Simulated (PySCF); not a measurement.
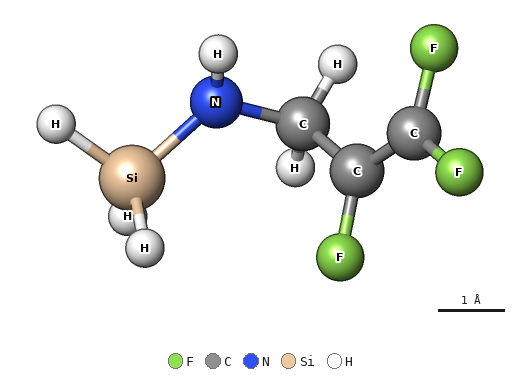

The input geometry (ball-and-stick view, seen at a tilt). Bond lengths as drawn: C–C 1.33 to 1.51 Å, C–F 1.33 to 1.35 Å, C–H 1.09 Å, C–N 1.44 Å, H–N 1.01 Å, H–Si 1.46 to 1.47 Å and N–Si 1.73 Å.

NMR shielding calculation, with input and output: C$_{3}$H$_{6}$F$_{3}$NSi

- system: C$_{3}$H$_{6}$F$_{3}$NSi
- method: GIAO PBE0/pcSseg-1 NMR shielding, non-relativistic, gas phase (PySCF 2.14.0)

The geometry comes from this level: GFN2-xTB. Figures and captions count atoms from 1; the log counts them from 0 in places.

## The input
```
{"job": {"kind": "nmr", "xc": "PBE0", "basis": "pcSseg-1"}, "charge": 0, "multiplicity": 1}
F      2.603350     0.697468     1.226191
C      2.349292    -0.125439     0.212712
F      3.318481    -1.020278     0.085627
C      1.268199    -0.012014    -0.547509
F      1.084962    -0.892289    -1.549927
C      0.145433     0.968380    -0.330662
N     -0.947372     0.393433     0.408328
Si    -2.116634    -0.658182    -0.314008
H      0.538209     1.845504     0.192939
H     -0.230126     1.270623    -1.310829
H     -0.702352     0.231199     1.373619
H     -2.604923     0.086213    -1.473661
H     -3.105667    -0.822509     0.746341
H     -1.601530    -1.962581    -0.746307
```

The first line tells a small driver script what to run in PySCF; the rest is the geometry in Å.

Run as:
```bash
OMP_NUM_THREADS=1 python <driver script> task.json out
```

## Log
```
coarse grid: 12928 points
cycle   1  E = -760.8338388877  dE =  1.107e+00  |g| = 7.794e-01  |ddm| = 3.393e+00
cycle   2  E = -760.6921051959  dE =  1.417e-01  |g| = 1.203e+00  |ddm| = 1.308e+00
cycle   3  E = -760.9383093761  dE = -2.462e-01  |g| = 7.533e-02  |ddm| = 8.654e-01
cycle   4  E = -760.9389756363  dE = -6.663e-04  |g| = 4.841e-02  |ddm| = 9.394e-02
cycle   5  E = -760.9393853866  dE = -4.098e-04  |g| = 1.038e-02  |ddm| = 4.549e-02
cycle   6  E = -760.9394045347  dE = -1.915e-05  |g| = 3.324e-03  |ddm| = 9.786e-03
cycle   7  E = -760.9394068450  dE = -2.310e-06  |g| = 5.533e-04  |ddm| = 2.544e-03
final grid: 123592 points
cycle   8  E = -761.0010768662  dE = -3.454e-05  |g| = 7.509e-03  |ddm| = 2.418e-02
cycle   9  E = -761.0010642967  dE =  1.257e-05  |g| = 1.122e-02  |ddm| = 1.443e-02
cycle  10  E = -761.0010885475  dE = -2.425e-05  |g| = 8.740e-04  |ddm| = 8.478e-03
cycle  11  E = -761.0010886816  dE = -1.342e-07  |g| = 2.894e-04  |ddm| = 8.086e-04
cycle  12  E = -761.0010886974  dE = -1.578e-08  |g| = 1.200e-04  |ddm| = 3.053e-04
cycle  13  E = -761.0010887003  dE = -2.910e-09  |g| = 2.635e-05  |ddm| = 1.085e-04
cycle  14  E = -761.0010887005  dE = -1.380e-10  |g| = 6.352e-06  |ddm| = 2.468e-05
```

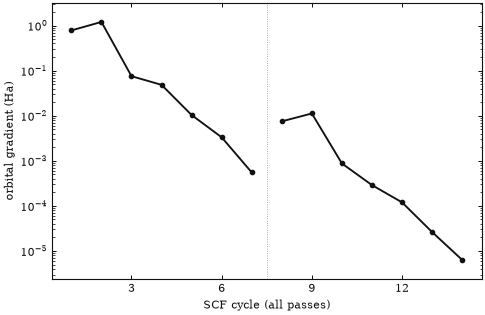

Convergence of the self-consistent field: orbital gradient against the SCF cycle. The dotted line marks the change from a coarse to the final integration grid. The first 7 cycles use a coarse grid, the final grid takes over at cycle 8, and the field converges after 14 cycles in all.

```
converged SCF energy = -761.0010887005

GIAO shielding tensors (ppm)
atom      isotropic    diamagn.    paramagn.     s11        s22        s33       span
  0 F      299.606     474.792    -175.186    255.473    307.390    335.955     80.482
  1 C       19.979     250.809    -230.829    -37.756     40.522     57.171     94.927
  2 F      278.390     469.789    -191.399    263.171    281.845    290.154     26.983
  3 C       44.311     253.244    -208.934      7.430     42.366     83.136     75.707
  4 F      357.258     473.312    -116.055    297.497    371.789    402.487    104.990
  5 C      139.496     243.958    -104.462    119.630    141.576    157.283     37.653
  6 N      240.129     323.327     -83.198    194.682    239.048    286.658     91.976
  7 Si     400.963     880.043    -479.080    356.933    377.270    468.687    111.754
  8 H       27.555      29.471      -1.916     22.782     26.850     33.033     10.251
  9 H       28.246      29.457      -1.211     24.080     27.731     32.927      8.847
 10 H       31.795      34.205      -2.410     22.943     30.985     41.457     18.514
 11 H       27.135      29.369      -2.234     23.909     25.519     31.978      8.068
 12 H       27.068      29.099      -2.031     23.401     25.248     32.554      9.153
 13 H       26.818      29.619      -2.801     22.713     26.026     31.715      9.002
```

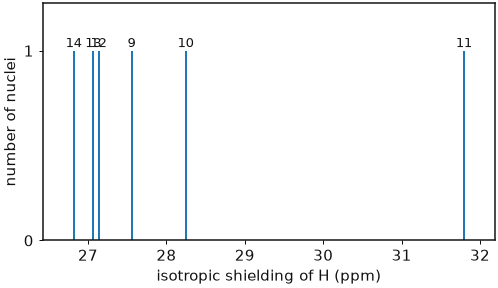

Isotropic shieldings of the hydrogen nuclei in this fixed geometry, labelled by atom number; shielding grows to the right, so chemical shift grows to the left. The least shielded is H14 (26.8 ppm), the most shielded H11 (31.8 ppm).

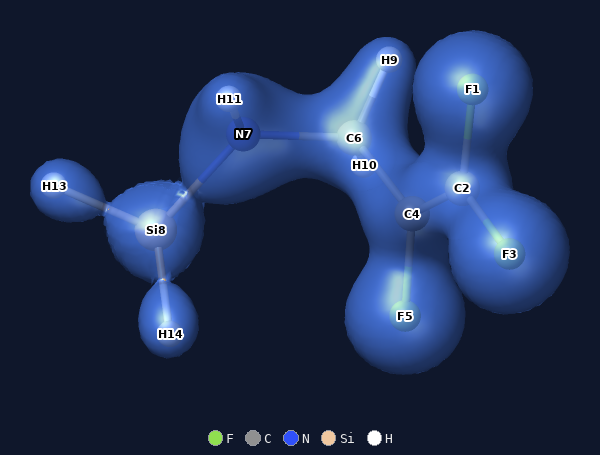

Isosurface of the electron density at 0.8 e/Å³ (blue), seen at a tilt. At this value the surface is in one piece. On the grid the lowest density along these lines, outside the cores, is 1.9 e/Å³ (C–F, 1.33 Å), 2.3 e/Å³ (C–C, 1.33 Å), 1.9 e/Å³ (C–N, 1.44 Å) and 0.91 e/Å³ (Si–N, 1.73 Å).

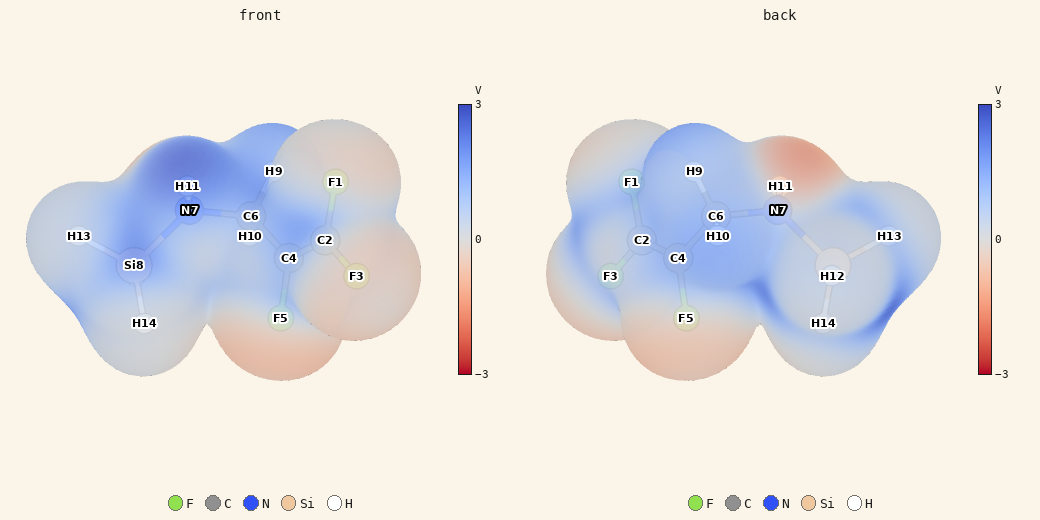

The molecular electrostatic potential painted on the density surface at 0.004 e/bohr³, seen at a tilt and from behind; red is negative and blue positive.

## Summary

```tsv
quantity	value
outcome	converged
total energy	−761.001089 hartree
HOMO	−7.01 eV
LUMO	0.21 eV
dipole moment	1.28 D
isotropic shielding, F	278.4 to 357.3 ppm
isotropic shielding, C	20.0 to 139.5 ppm
isotropic shielding, N	240.1 ppm
isotropic shielding, Si	401.0 ppm
isotropic shielding, H	26.8 to 31.8 ppm
hardware	1 CPU thread, shared host
wall time	44 s
peak memory	0.78 GiB
```

Hardware used: one thread of Arm Neoverse N1. The machine was shared with other jobs.
